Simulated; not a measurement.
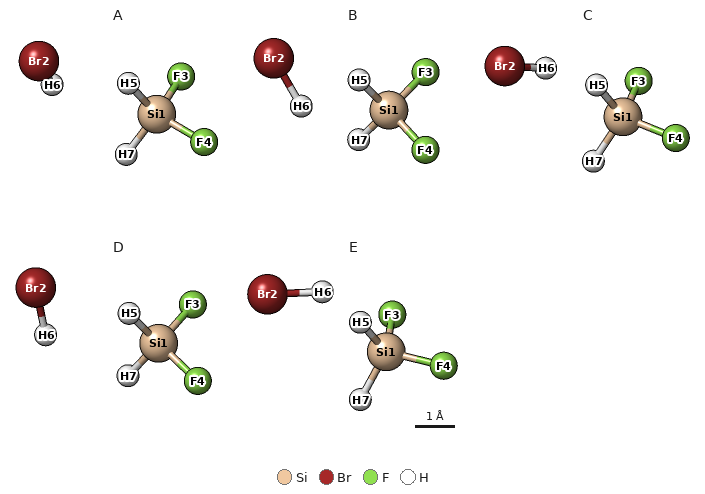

5 geometries from one relaxation of SiH3BrF2, in shuffled order. The picture is a ball-and-stick view, seen at a tilt.

The run was meant to prepare an end point of a later path (reaction) calculation, from a guessed geometry; whether the relaxed structure still is that end point isn't judged here.

Method: RKS PBE/def2-SVP. (no spin polarisation; force threshold 0.03 eV/Å; at most 50 steps)

**Put them in the order of the run, from the start to the converged end.**

B, D, A, C, E. They are steps 0, 5, 17, 22, 31, at +18.7 kJ/mol, +9.58 kJ/mol, +7.99 kJ/mol, +4.28 kJ/mol relative to the last. The largest move after the best rigid fit is that of H6, 1.35 Å. By element the largest moves are H 1.35 Å, F 0.97 Å, Br 0.43 Å, Si 0.30 Å. Among the contacts that change: Si1–H7 1.452 → 1.491 Å, Br2–H6 1.480 → 1.442 Å, Si1–F3 1.628 → 1.643 Å. Over 27 accepted moves (31 points after the start) the energy falls by 18.7 kJ/mol. The largest force component goes from 0.91 to 0.029 eV/Å. The line search rejected the trial steps at points 8, 13, 24, 28 of the run, counted from 0. The forces were under the threshold at step 7 (counted from 0), but the run went on from there.

The PBE/def2-SVP relaxation behind this (7 atoms in its input) needed 45 s of wall time on 2 threads of Arm Neoverse V1, with a peak memory of 0.13 GiB. The command was `dft run input.yaml --threads 2 --pin off --max-ram 3072MiB --backend cpu --events-out ev --progress --plain --runs-dir out`. The host was shared, and the program was a development build.
